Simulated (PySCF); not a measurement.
## C$_{3}$H$_{7}$ClOSi: one change and its effect

System: C$_{3}$H$_{7}$ClOSi, SMILES C=CCO[SiH2]Cl.
Method of the first run: GIAO PBE0/6-31G NMR shielding, non-relativistic, gas phase (PySCF 2.14.0).

The geometry comes from this level: PBE0-D3(BJ)/def2-SVP. Text and figures count atoms from 1; the logs count them from 0 in places.

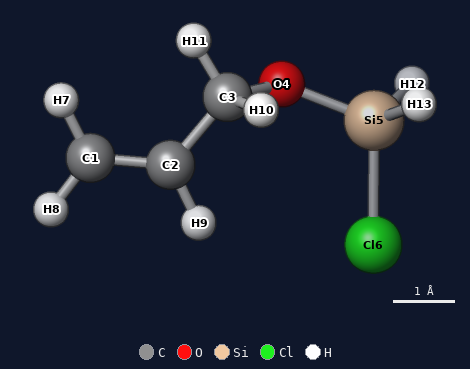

**Figure 1.** The structure (ball-and-stick view, seen at a tilt; atoms are numbered from 1 in the order of the input).

**Input, the first run**
```
{"job": {"kind": "nmr", "xc": "PBE0", "basis": "6-31G", "pop": true}, "charge": 0, "multiplicity": 1}
C     -2.468587     0.136934    -0.439918
C     -1.156637    -0.070679    -0.541590
C     -0.258591    -0.335447     0.625045
O      0.812974     0.586741     0.680898
Si     2.329220     0.324209     0.091384
Cl     2.329417     0.238764    -1.980552
H     -2.971614     0.144939     0.532931
H     -3.091847     0.303469    -1.322186
H     -0.669800    -0.064790    -1.524064
H      0.129520    -1.372740     0.566837
H     -0.823853    -0.254861     1.567394
H      3.159297     1.473660     0.516375
H      2.851937    -0.989193     0.561762
```

The first line tells a small driver script what to run in PySCF; the rest is the geometry in Å.

Launched with:
```bash
OMP_NUM_THREADS=1 python <driver script> task.json out
```

Hardware: 1 CPU thread, shared host.

**Output (the first run)**
```
coarse grid: 11936 points
cycle   1  E = -942.7852409018  dE =  6.942e-01  |g| = 6.615e-01  |ddm| = 3.271e+00
cycle   2  E = -942.6441358908  dE =  1.411e-01  |g| = 1.086e+00  |ddm| = 1.883e+00
cycle   3  E = -942.8844656654  dE = -2.403e-01  |g| = 1.326e-01  |ddm| = 1.232e+00
cycle   4  E = -942.8891443957  dE = -4.679e-03  |g| = 2.894e-02  |ddm| = 2.112e-01
cycle   5  E = -942.8893326184  dE = -1.882e-04  |g| = 1.499e-02  |ddm| = 4.265e-02
cycle   6  E = -942.8893923471  dE = -5.973e-05  |g| = 2.068e-03  |ddm| = 1.474e-02
cycle   7  E = -942.8893936239  dE = -1.277e-06  |g| = 3.973e-04  |ddm| = 3.313e-03
final grid: 106112 points
cycle   8  E = -942.8280159315  dE = -7.996e-06  |g| = 7.703e-03  |ddm| = 1.821e-02
cycle   9  E = -942.8280041308  dE =  1.180e-05  |g| = 1.107e-02  |ddm| = 1.683e-02
cycle  10  E = -942.8280291906  dE = -2.506e-05  |g| = 1.438e-03  |ddm| = 1.036e-02
cycle  11  E = -942.8280296802  dE = -4.897e-07  |g| = 8.256e-05  |ddm| = 1.545e-03
cycle  12  E = -942.8280296813  dE = -1.015e-09  |g| = 6.395e-05  |ddm| = 1.744e-04
cycle  13  E = -942.8280296823  dE = -1.047e-09  |g| = 1.838e-05  |ddm| = 6.882e-05
cycle  14  E = -942.8280296824  dE = -1.005e-10  |g| = 3.091e-06  |ddm| = 2.290e-05
converged SCF energy = -942.8280296824

GIAO shielding tensors (ppm)
atom      isotropic    diamagn.    paramagn.     s11        s22        s33       span
  0 C       82.045     256.111    -174.066    -19.050     92.696    172.490    191.540
  1 C       64.901     254.328    -189.427    -44.972     73.417    166.256    211.228
  2 C      129.820     241.586    -111.766    101.946    121.709    165.805     63.859
  3 O      277.529     398.657    -121.128    215.457    268.202    348.929    133.472
  4 Si     416.349     879.044    -462.696    377.231    399.532    472.283     95.051
  5 Cl     935.130    1147.951    -212.820    757.827    982.408   1065.156    307.329
  6 H       26.907      30.597      -3.691     23.645     26.347     30.728      7.084
  7 H       26.958      28.973      -2.015     24.108     26.115     30.651      6.543
  8 H       25.909      29.918      -4.009     23.045     23.504     31.177      8.132
  9 H       28.389      29.526      -1.137     24.524     28.206     32.438      7.914
 10 H       27.985      30.276      -2.292     23.519     26.963     33.473      9.954
 11 H       27.014      28.426      -1.412     22.378     24.885     33.780     11.402
 12 H       27.080      28.123      -1.043     22.456     25.403     33.381     10.925
```

For the second run the input was changed thus:
```diff
-"basis": "6-31G"
+"basis": "STO-3G"
```

What does this change do to the results?

The total energy of the second run is 6673.7 kcal/mol higher, which measures the change of settings and not a stability. The HOMO goes from −7.65 to −5.04 eV. The LUMO goes from 0.06 to 3.15 eV. The dipole moment goes from 2.24 to 2.61 D. Of all shieldings, the largest change is that of Cl6, by +234.9 ppm. The SCF takes 12 iterations against 14. The basis functions go from 76 to 45.

**Output (the second run)**
```
coarse grid: 11936 points
cycle   1  E = -932.1247145871  dE =  2.607e-01  |g| = 5.591e-01  |ddm| = 4.424e+00
cycle   2  E = -932.0472726860  dE =  7.744e-02  |g| = 8.269e-01  |ddm| = 2.017e+00
cycle   3  E = -932.2427792394  dE = -1.955e-01  |g| = 8.091e-02  |ddm| = 1.252e+00
cycle   4  E = -932.2453300373  dE = -2.551e-03  |g| = 2.883e-02  |ddm| = 2.031e-01
cycle   5  E = -932.2455295662  dE = -1.995e-04  |g| = 1.712e-02  |ddm| = 5.354e-02
cycle   6  E = -932.2456200832  dE = -9.052e-05  |g| = 1.392e-03  |ddm| = 2.172e-02
cycle   7  E = -932.2456207596  dE = -6.764e-07  |g| = 2.533e-04  |ddm| = 2.608e-03
final grid: 106112 points
cycle   8  E = -932.1928097141  dE = -4.187e-06  |g| = 4.497e-03  |ddm| = 1.424e-02
cycle   9  E = -932.1928086227  dE =  1.091e-06  |g| = 4.865e-03  |ddm| = 1.294e-02
cycle  10  E = -932.1928159476  dE = -7.325e-06  |g| = 4.396e-04  |ddm| = 7.296e-03
cycle  11  E = -932.1928160155  dE = -6.790e-08  |g| = 6.098e-05  |ddm| = 7.440e-04
cycle  12  E = -932.1928160165  dE = -9.741e-10  |g| = 2.477e-05  |ddm| = 9.892e-05
converged SCF energy = -932.1928160165

GIAO shielding tensors (ppm)
atom      isotropic    diamagn.    paramagn.     s11        s22        s33       span
  0 C      127.177     252.573    -125.396     35.995    135.234    210.302    174.307
  1 C      124.248     253.563    -129.314     33.641    130.019    209.085    175.443
  2 C      174.709     247.471     -72.763    150.502    162.601    211.023     60.521
  3 O      394.290     376.457      17.833    286.905    429.784    466.181    179.276
  4 Si     534.329     866.807    -332.478    462.370    533.070    607.546    145.177
  5 Cl    1170.076    1130.563      39.513   1081.153   1178.346   1250.730    169.577
  6 H       27.401      30.953      -3.553     24.043     26.043     32.116      8.074
  7 H       27.202      29.524      -2.322     24.300     25.733     31.573      7.273
  8 H       27.077      32.193      -5.116     23.231     26.033     31.966      8.735
  9 H       30.558      32.305      -1.746     26.480     29.727     35.468      8.988
 10 H       29.575      31.751      -2.176     24.651     28.135     35.938     11.286
 11 H       29.076      29.631      -0.555     24.489     26.481     36.259     11.769
 12 H       29.434      30.548      -1.113     24.876     27.008     36.419     11.542
```

**The two runs side by side**

```csv
quantity,the first run,the second run
outcome,converged,converged
total energy (hartree),−942.828030,−932.192816
HOMO (eV),−7.65,−5.04
LUMO (eV),0.06,3.15
dipole moment (D),2.24,2.61
shielding of C1 (ppm),82.0,127.2
shielding of C2 (ppm),64.9,124.2
shielding of C3 (ppm),129.8,174.7
shielding of O4 (ppm),277.5,394.3
shielding of Si5 (ppm),416.3,534.3
shielding of Cl6 (ppm),935.1,1170.1
shielding of H13 (ppm),27.1,29.4
SCF iterations,14,12
basis functions,76,45
wall time (shared host),15 s,7.2 s
```

Hardware for the timed runs behind this: one thread of Arm Neoverse N1. The machines were shared with other jobs.
